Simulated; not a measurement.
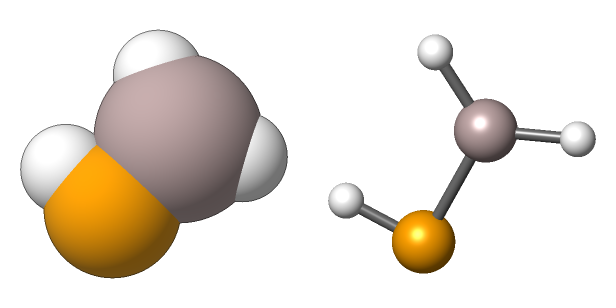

Two views of one molecule. Colours: aluminium light grey, hydrogen white, selenium orange.

Computed geometry: PBE0-D4/def2-TZVP optimisation.

> Give the formula.

AlH3Se, 5 atoms: 1 aluminium, 3 hydrogen and 1 selenium.

> How many atoms are distinct by symmetry?

5: 1 Al, 1 H, 1 H, 1 Se, 1 H.

The parts below concern this one geometry. Atoms keep their numbers from picture to picture.

### Shape

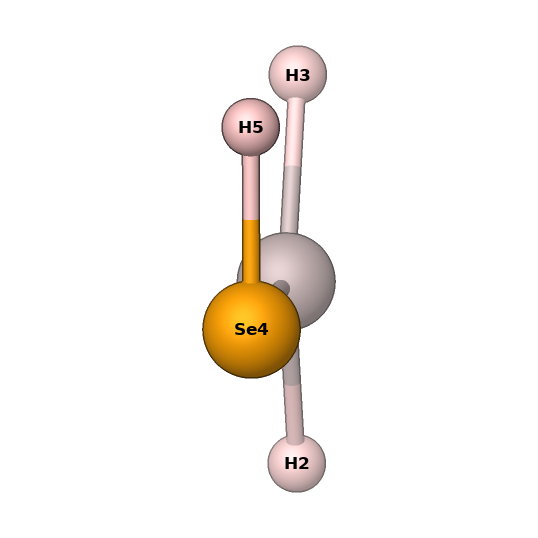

Al1 lies behind Se4. The molecule seen nearly along the Se4–Al1 bond, Se4 in front. Distant atoms are faded towards the background colour.

> What is the torsion angle H5–Se4–Al1–H2? The sign is positive where the front bond must turn clockwise to cover the back bond.

180°, antiperiplanar (anti).

### Thermal motion

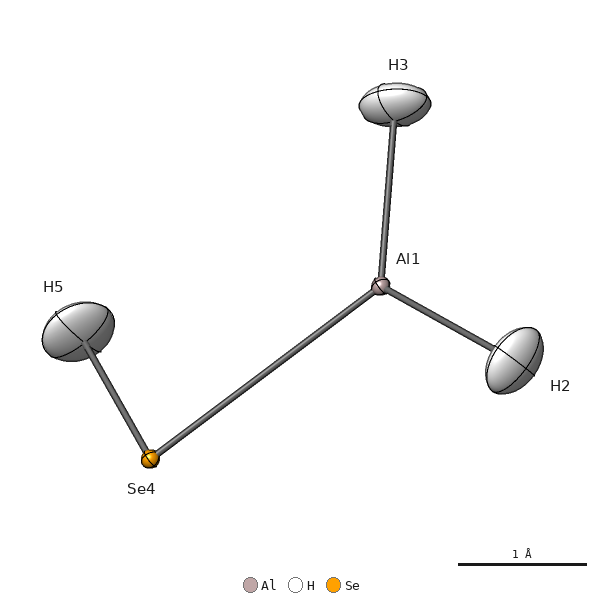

Displacement ellipsoids at the 50 % level, from the internal vibrations of the free molecule (harmonic, no overall translation or rotation; no half-axis is drawn under 0.075 Å). Vibrations computed with RKS PBE0-D4/def2-TZVP. Temperature: 298 K.

Give the displacement parameters, one line for each set of equivalent atoms.

| atom | U_eq (Å²) | rms amplitudes (Å) |
| --- | --- | --- |
| Al1 | 0.00060 | 0.012, 0.012, 0.039 |
| H2 | 0.0236 | 0.092, 0.162, 0.190 |
| H3 | 0.0238 | 0.093, 0.168, 0.186 |
| Se4 | 0.00007 | 0.003, 0.003, 0.014 |
| H5 | 0.0294 | 0.082, 0.190, 0.213 |

### Charges

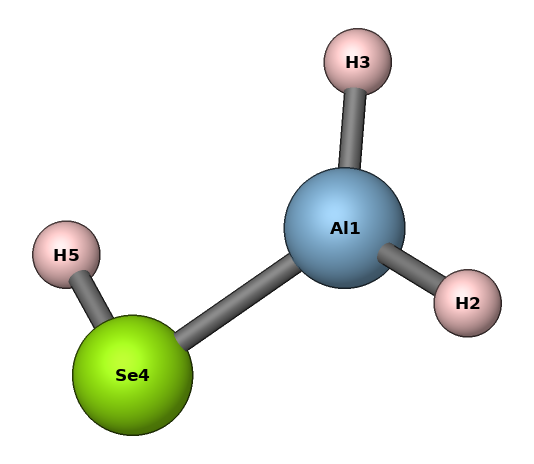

The questions are on Mulliken charges. Properties computed with RKS PBE0-D4/def2-TZVP.

List the Mulliken charges.

| atom | value (e) |
| --- | --- |
| Al1 | 0.34 |
| H2 | −0.09 |
| H3 | −0.09 |
| Se4 | −0.31 |
| H5 | 0.14 |

### Electronic properties

Level of theory: RKS PBE0-D4/def2-TZVPP.

> What is the HOMO energy (Kohn–Sham orbital)?

−7.45 eV.

> What is the LUMO energy (Kohn–Sham orbital)?

−1.50 eV.

Mulliken values depend strongly on the basis set and can even reverse the polarity of a bond.

Wall-clock times with 5 atoms in the input: PBE0-D4/def2-TZVPP, 0.65 s; PBE0-D4/def2-TZVP relaxation, 4.7 s; PBE0-D4/def2-TZVP vibrational analysis, 16 s. They ran on 4 threads of Intel Xeon at 2.6 GHz. Launch command: `dft run in.yaml --threads 4 --pin off --events-out ev --progress --plain --max-ram 9574MiB`. This isn't a like-for-like benchmark. The hosts were shared, and the program was a development build.
